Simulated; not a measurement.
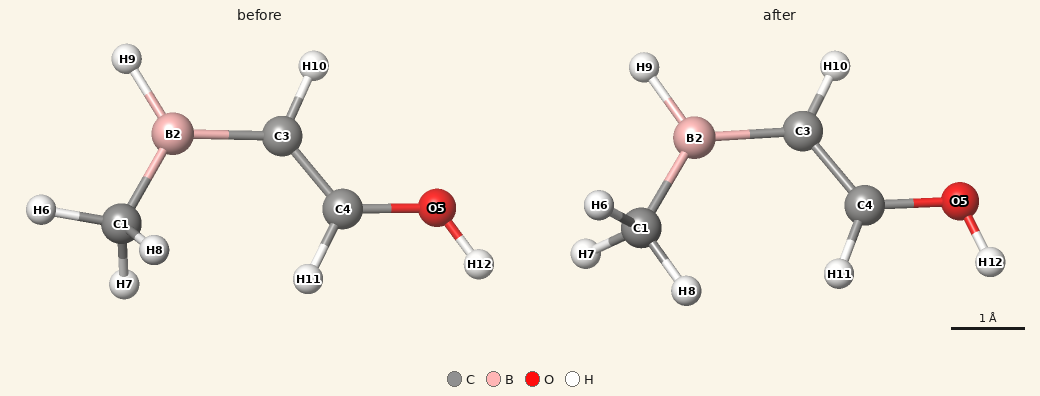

The structure of C₃H₇BO (coarse preliminary run) before (left) and after (right) a relaxation, at one scale.

The picture is a ball-and-stick view, seen at a tilt.

The start comes from a force field.

Theory: RKS PBE-D4/def2-SVP.

Input file:
```yaml
crystal:
  periodic: [false, false, false]
  atoms:
    - {symbol: C, position_ang: [-1.646400, -0.034400, 0.741000]}
    - {symbol: B, position_ang: [-0.198500, 0.132500, 1.244400]}
    - {symbol: C, position_ang: [1.005500, 0.072600, 0.260600]}
    - {symbol: C, position_ang: [0.989300, -0.080900, -1.045200]}
    - {symbol: O, position_ang: [2.053200, -0.146700, -1.859000]}
    - {symbol: H, position_ang: [-2.390900, 0.100100, 1.588900]}
    - {symbol: H, position_ang: [-1.886600, 0.831900, 0.017300]}
    - {symbol: H, position_ang: [-1.799100, -0.952300, 0.222000]}
    - {symbol: H, position_ang: [0.004400, 0.298900, 2.443500]}
    - {symbol: H, position_ang: [2.028100, 0.165800, 0.731600]}
    - {symbol: H, position_ang: [-0.068700, -0.187800, -1.485200]}
    - {symbol: H, position_ang: [1.986600, -0.254900, -2.826000]}
basis:
  gaussian: {orbitals: def2-SVP}
hamiltonian: {xc: pbe, dispersion: d4}
relax: {f_tol: 0.03, max_steps: 200}
```

Question: Describe what moved and what it gained.

Answer: The energy falls by 11.4 kcal/mol in 12 accepted moves (14 points after the start). The largest force component goes from 3.7 to 0.01 eV/Å. The line search rejected the trial steps at points 6, 10 of the run, counted from 0. The forces were under the threshold at step 11 (counted from 0), but the run went on from there. The largest move after the best rigid fit is that of H7, 0.91 Å. Largest moves by element: H 0.91 Å, O 0.15 Å, B 0.14 Å, C 0.11 Å. Some distances before and after: C3–C4 1.315 → 1.362 Å, C1–H8 1.065 → 1.109 Å, C1–H7 1.154 → 1.114 Å, C1–B2 1.542 → 1.578 Å. Bond angles that change, for instance: C4–O5–H12 123.6° → 109.4°, C3–C4–H11 113.7° → 121.1°, B2–C3–C4 128.5° → 122.2°. Among other motions, groups turn about C1–B2 by about 55°.

A run of the calculation behind this (12 atoms in its input) needed 8.5 s on 4 threads of Intel Xeon 6975P-C. The host was shared with other jobs. The program was a development build.
